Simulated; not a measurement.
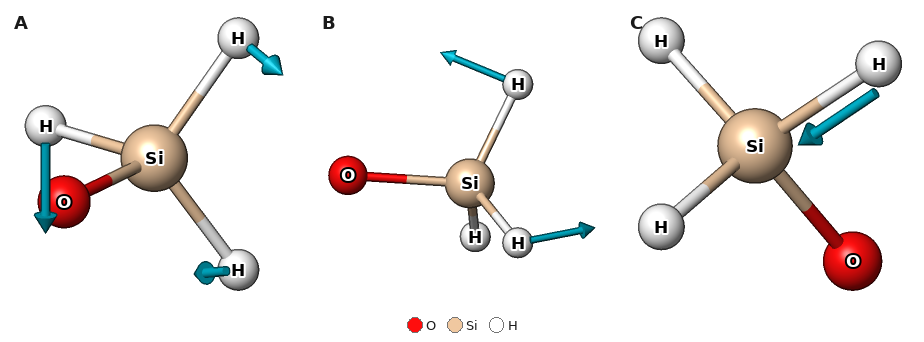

3 normal modes of one molecule or complex, as arrows. Charge 0, doublet. Harmonic vibrations computed with UKS PBE0-D4/def2-TZVP at a stationary point of the same level.

> Match the panels to the wavenumbers 521 cm⁻¹, 885 cm⁻¹, 2178 cm⁻¹.

A: 885 cm⁻¹, H–Si–H bending
B: 521 cm⁻¹, H–Si–O bending
C: 2178 cm⁻¹, Si–H stretching

Cost: the PBE0-D4/def2-TZVP vibrational analysis behind this (5 atoms in its input) took 12 s of wall time on 2 threads of Intel Xeon Platinum 8488C. The host was shared, and the program was a development build.
